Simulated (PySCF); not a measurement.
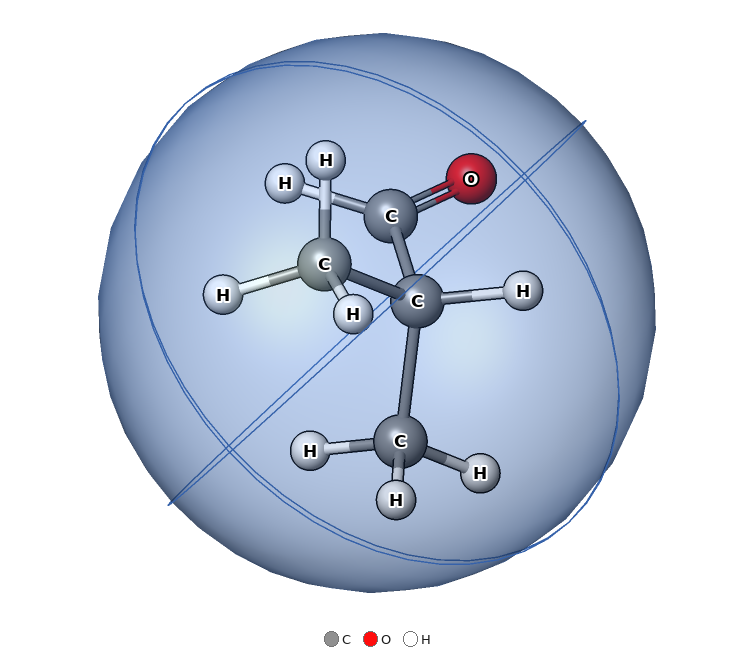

The ellipsoid shows the static dipole polarisability: its half-axes are proportional to the principal values. Geometry: a frame of a GFN2-xTB molecular-dynamics simulation, not a minimum. Level of theory: PBE0/def2-SVPD (PySCF 2.14.0).

### Give the principal values, the mean and the anisotropy.

Principal values 47.6, 52.7, 59.7 bohr³; mean 53.3 bohr³ (7.90 Å³); anisotropy 10.5 bohr³, so the longest axis is 1.25 times the shortest.

Run time: the TDDFT PBE0/def2-SVPD run behind this (13 atoms in its input) took 23 s of wall time on one thread of Arm Neoverse N1, with a peak memory of 0.72 GiB. The host was shared, so the time is rough.
